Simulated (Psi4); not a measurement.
# OMP2/cc-pVTZ (density fitting for correlation) run of CS2 (carbon disulfide)

What is the vertical singlet–triplet gap of CS2 (carbon disulfide) at OMP2/cc-pVTZ (density fitting for correlation)? 

The calculation is run with Psi4 1.11.

## 1. Starting point

CS2: 3 atoms, total charge 0, spin state singlet. SMILES: `S=C=S`. The shape is that of a PBE0-D4/def2-TZVP optimisation.

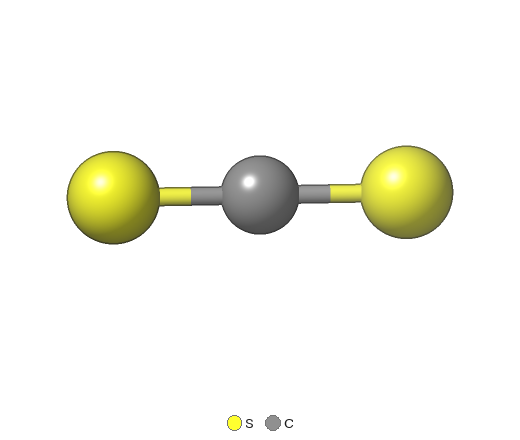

Viewed from a chosen angle; sulfur yellow, carbon grey.

## 2. The energy at OMP2/cc-pVTZ (density fitting for correlation)

Contents of input.in:

```
memory 1600 mb

molecule {
  S      1.357000    -0.156000     0.729100
  C      0.000000     0.000000     0.000000
  S     -1.357000     0.156000    -0.729100
  symmetry c1
}

set basis cc-pVTZ
set reference rhf
set puream true
set e_convergence 1e-09
set d_convergence 1e-08
set scf_type pk
set num_frozen_docc 11

e_tot, wfn = energy('omp2', return_wfn=True)
print_variables()
```

Launch:

```bash
$ psi4 -i input.in -o input.out -n 1
```

input.out:

```text
[...]
  Running in c1 symmetry.
[...]
  Nuclear repulsion =  109.366273386320273
[...]
  Multiplicity = 1
[...]
  Nalpha       = 19
  Nbeta        = 19
[...]
    Number of basis functions: 98
[...]
   @RHF iter   1:  -832.94647364418040   -3.83615e-01   1.94321e-03 ADIIS/DIIS
[...]
   @RHF iter   9:  -832.96699866573761   -4.54747e-11   7.04736e-09 DIIS
[...]
    Orbital Energies [Eh]
    ---------------------
    Doubly Occupied:
       1A    -91.988842     2A    -91.988842     3A    -11.399511
       4A     -8.993340     5A     -8.993317     6A     -6.674463
       7A     -6.674449     8A     -6.672308     9A     -6.672308
      10A     -6.672306    11A     -6.672306    12A     -1.145093
      13A     -1.021520    14A     -0.677337    15A     -0.581820
      16A     -0.526857    17A     -0.526857    18A     -0.371954
      19A     -0.371954
[...]
  @RHF Final Energy:  -832.96699866573761
   => Energetics <=
    Nuclear Repulsion Energy =            109.3662733863202732
    One-Electron Energy =               -1367.4157775807577764
    Two-Electron Energy =                 425.0825055286999259
    Total Energy =                       -832.9669986657376057
[...]
 Multipole Moments:
 ------------------------------------------------------------------------------------
     Multipole            Electronic (a.u.)      Nuclear  (a.u.)        Total (a.u.)
 ------------------------------------------------------------------------------------
 L = 1.  Multiply by 2.5417464519 to convert [e a0] to [Debye]
 Dipole X            :          0.0000000            0.0000000            0.0000000
 Dipole Y            :         -0.0000000            0.0000000           -0.0000000
 Dipole Z            :          0.0000000            0.0000000            0.0000000
 Magnitude           :                                                    0.0000000
[...]
	Warning: cc_lambda option is changed to TRUE
	For this residual convergence, default PCG convergence is:     1.00e-07
[...]
	DF-MP2 Total Energy (a.u.)         :  -833.46076593032728
[...]
	DF-MP2 Total Energy (a.u.)         :  -833.47160477630632
[...]
	DF-OMP2 Total Energy (a.u.)        :  -833.47160477630598
[...]
```

Wall time 27 s (1 thread of AMD EPYC 7R43 (Zen 3), shared host); peak memory 0.55 GiB.

## 3. The triplet

Contents of cs2_ase.py:

```python
import numpy as np
from ase.calculators.psi4 import Psi4
from ase import Atoms

mol = Atoms(['S', 'C', 'S'], positions=[
    [1.357000, -0.156000, 0.729100],
    [0.000000, 0.000000, 0.000000],
    [-1.357000, 0.156000, -0.729100],
])
calc = Psi4(atoms=mol, method='omp2', basis='cc-pVTZ', memory='1600MB', num_threads=1, charge=0, multiplicity=3, label='psi4-calc', reference='uhf')
calc.psi4.set_options({'puream': True, 'e_convergence': 1e-09, 'd_convergence': 1e-08, 'scf_type': 'pk', 'num_frozen_docc': 11, 'maxiter': 100})
mol.calc = calc

print(f'energy: {mol.get_potential_energy():.6f} eV')
```

Launch:

```bash
$ python cs2_ase.py
```

psi4-calc.dat:

```text
[...]
  Running in c1 symmetry.
[...]
  Nuclear repulsion =  109.366273386320273
[...]
  Multiplicity = 3
[...]
  Nalpha       = 20
  Nbeta        = 18
[...]
    Number of basis functions: 98
[...]
   @UHF iter   1:  -832.81965622692223   -2.56798e-01   2.10728e-03 ADIIS/DIIS
[...]
   @UHF iter  21:  -832.86983609850336   -1.71667e-11   4.63130e-09 DIIS
[...]
   @S^2 Observed:                2.034483306E+00
[...]
    Orbital Energies [Eh]
    ---------------------
    Alpha Occupied:
       1A    -92.011170     2A    -92.011170     3A    -11.298860
       4A     -9.012931     5A     -9.012913     6A     -6.705382
       7A     -6.705375     8A     -6.690418     9A     -6.690407
      10A     -6.689745    11A     -6.689744    12A     -1.150534
      13A     -1.039373    14A     -0.712915    15A     -0.598733
      16A     -0.589194    17A     -0.513429    18A     -0.474835
      19A     -0.393803    20A     -0.276050
    Alpha Virtual:
      21A      0.076384    22A      0.179625    23A      0.222095
      24A      0.340877    25A      0.370466    26A      0.375437
[...]
  @UHF Final Energy:  -832.86983609850336
   => Energetics <=
    Nuclear Repulsion Energy =            109.3662733863202732
    One-Electron Energy =               -1367.2521266084322633
    Two-Electron Energy =                 425.0160171236086626
    Total Energy =                       -832.8698360985033560
  UHF NO Occupations:
  HONO-2 :   18  A 1.9942456
  HONO-1 :   19  A 1.0000000
[...]
 Multipole Moments:
 ------------------------------------------------------------------------------------
     Multipole            Electronic (a.u.)      Nuclear  (a.u.)        Total (a.u.)
 ------------------------------------------------------------------------------------
 L = 1.  Multiply by 2.5417464519 to convert [e a0] to [Debye]
 Dipole X            :         -0.0000000            0.0000000           -0.0000000
 Dipole Y            :         -0.0000000            0.0000000           -0.0000000
 Dipole Z            :         -0.0000000            0.0000000           -0.0000000
 Magnitude           :                                                    0.0000000
[...]
	Warning: cc_lambda option is changed to TRUE
	For this residual convergence, default PCG convergence is:     1.00e-07
[...]
	DF-SCS-MP2 Total Energy (a.u.)     :  -833.29994366353424
	DF-SOS-MP2 Total Energy (a.u.)     :  -833.29447391918768
[...]
	DF-SCS-OMP2 Total Energy (a.u.)    :  -833.31218961249965
	DF-SOS-OMP2 Total Energy (a.u.)    :  -833.27050175978786
	DF-SCS(N)-OMP2 Total Energy (a.u.) :  -833.07390605935484
[...]
	DF-OMP2 Total Energy (a.u.)        :  -833.32611405748958
[...]
```

On the terminal:

```text
energy: -22675.958574 eV
```

It took 41 s on 1 thread of AMD EPYC 7R43 (Zen 3), shared host; peak memory 0.59 GiB.

## 4. What came out

Level: OMP2/cc-pVTZ (density fitting for correlation), 11 core orbitals frozen.

| quantity | value |
| --- | --- |
| singlet: total energy | -833.47160 Eh |
| singlet: HOMO energy (Hartree–Fock orbitals) | -10.12 eV |
| singlet: LUMO energy (Hartree–Fock orbitals) | 1.48 eV |
| singlet: HOMO–LUMO gap (Hartree–Fock orbitals) | 11.60 eV |
| singlet: correlation energy (11 core orbitals frozen) | -504.6 mEh |
| triplet: total energy | -833.32611 Eh |
| triplet: HOMO energy (Hartree–Fock orbitals) (highest over α and β) | -7.51 eV |
| triplet: LUMO energy (Hartree–Fock orbitals) (lowest over α and β) | -1.18 eV |
| triplet: correlation energy (11 core orbitals frozen) | -456.3 mEh |
| triplet: ⟨S²⟩ of the reference determinant | 2.034 |
| vertical energy of the triplet above the singlet | 3.959 eV |

In words: At this shape the triplet lies 3.96 eV (382 kJ/mol) above the singlet.
